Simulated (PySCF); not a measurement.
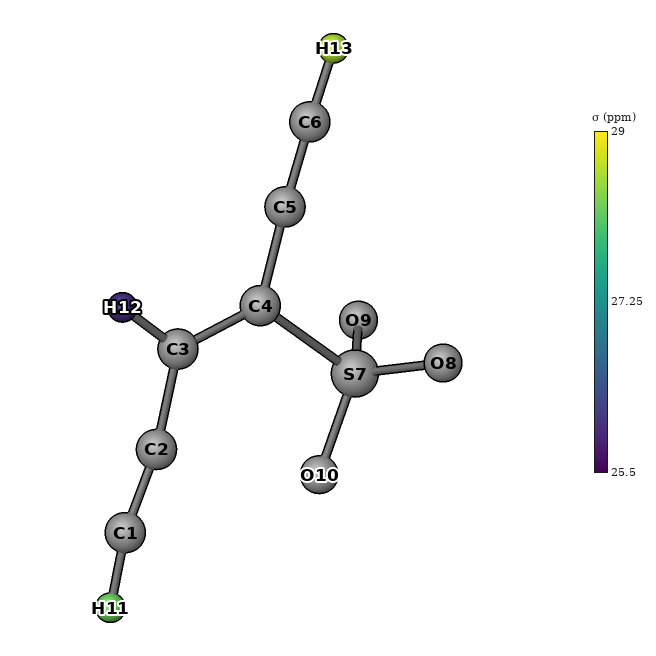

Atoms are coloured by their isotropic NMR shieldings (H only, the others grey). The species has charge −1 and is a spin singlet. Geometry: an image of a reaction path computed with GFN2-xTB, not a minimum. Properties computed with GIAO PBE0/pcSseg-1 NMR shielding, non-relativistic, gas phase (PySCF 2.14.0).

Give the isotropic NMR shieldings of the H atoms atom by atom.

```csv
atom,σ (ppm)
H11,28.22
H12,25.97
H13,28.55
```

The PBE0/pcSseg-1 NMR shielding run behind this (13 atoms in its input) took 27 s on one thread of Intel Xeon Platinum 8488C, with a peak memory of 0.92 GiB. The host was shared with other jobs, which can slow a run.
